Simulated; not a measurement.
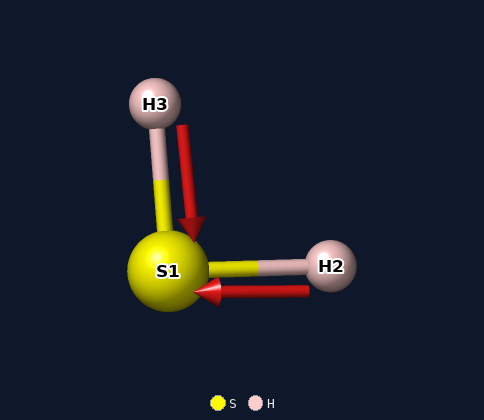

The arrows show one normal mode. Harmonic vibrations computed with RKS PBE0-D4/def2-TZVP at a stationary point of the same level.

### What kind of motion is it?

Mostly in-phase stretching of 2 S–H bonds.

### At what wavenumber does it lie?

2724 cm⁻¹; it is mode 2 of 3 counted from the lowest.

Run time: the PBE0-D4/def2-TZVP vibrational analysis behind this (3 atoms in its input) needed 1.1 s of wall time on 2 threads (processor not recorded). The program was a development build.
